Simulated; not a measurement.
# Run report: NaMoH$_{4}$, geometry relaxation

The run: geometry relaxation of NaMoH$_{4}$ (Cmmm, 6 atoms in the cell). Method and program: DFT, PBE, plane waves, PAW, Ueff = 4 eV on Na f.

The structure was made by a generator, so it may or may not be a known phase.

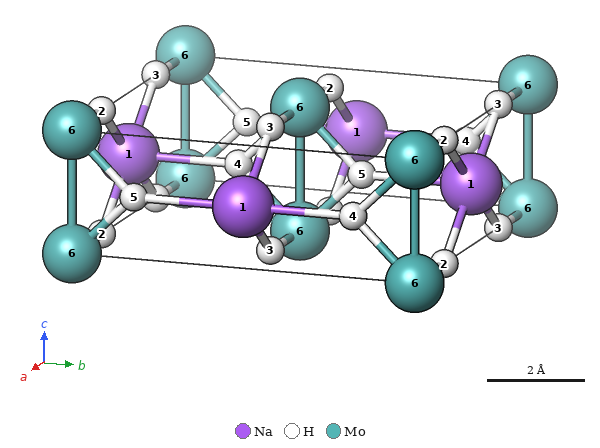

The input geometry (ball-and-stick view of the cell 2 times as large as that of the calculation, set on its symmetry axes, seen slightly off an axis; atoms are numbered from 1 in the order of the input).

**What the run reported**

```tsv
quantity	value
outcome	refused by the program
space group (tolerance 0.01 Å)	Cmmm (65)
hardware	1 thread of Arm Neoverse N1, 16 GiB of memory available, shared host
```

The input was spoiled on purpose: a U on a shell that isn't there (`hamiltonian.hubbard`). The program refused the input: “inconsistent input (hamiltonian.hubbard.sites[].l, hamiltonian.hubbard.sites[].shell): the file of Na doesn't list 4f, and it can't be added: PBE doesn't bind the shell 4f of the free atom, whose level lies at +0.97 eV …”

**Input**
```yaml
crystal:
  lattice:
    - [3.4480995268, -3.7659869141, 0.0]
    - [3.4480995268, 3.7659869141, 0.0]
    - [0.0, 0.0, 2.6257683262]
  atoms:
    - { symbol: Na, position: [0.5, 0.5, 0.5] }
    - { symbol: H, position: [0.7391460079, 0.7391460079, 0.0] }
    - { symbol: H, position: [0.2608539921, 0.2608539921, 0.0] }
    - { symbol: H, position: [0.1799472408, 0.8200527592, 0.5] }
    - { symbol: H, position: [0.8200527592, 0.1799472408, 0.5] }
    - { symbol: Mo, position: [0.0, 0.0, 0.0] }
basis:
  ecutwfc: 420
kpoints:
  mp_grid: { grid: [8, 8, 14] }
hamiltonian:
  xc: pbe
  hubbard: { sites: [{ species: Na, l: f, u_eff: 4.0 }] }
scf:
  occupations: { method: gaussian, width: 0.1 }
  max_iter: 50
output:
  forces: true
  eigenvalues: true
  stress: true
relax:
  adjacent_minimum: "off"
  f_tol: 0.01
  max_steps: 80
  cell: { stress_tol: 0.05 }
```

Launch command:
```bash
dft run input.yaml --threads 1 --pin off --max-ram 2560MiB --backend cpu --events-out ev --progress --plain --runs-dir out
```

**What the program printed**
```
Error: inconsistent input (hamiltonian.hubbard.sites[].l, hamiltonian.hubbard.sites[].shell): the file of Na doesn't list 4f, and it can't be added: PBE doesn't bind the shell 4f of the free atom, whose level lies at +0.97 eV. Type an atom or ion with it (hamiltonian.pseudopotentials.projection_atoms), take another file or name another shell
```

Time and hardware: the run behind this (6 atoms in its input) lasted 0.19 s of wall time on one thread of Arm Neoverse N1. The machine was shared, so the time is rough. The program was a development build.
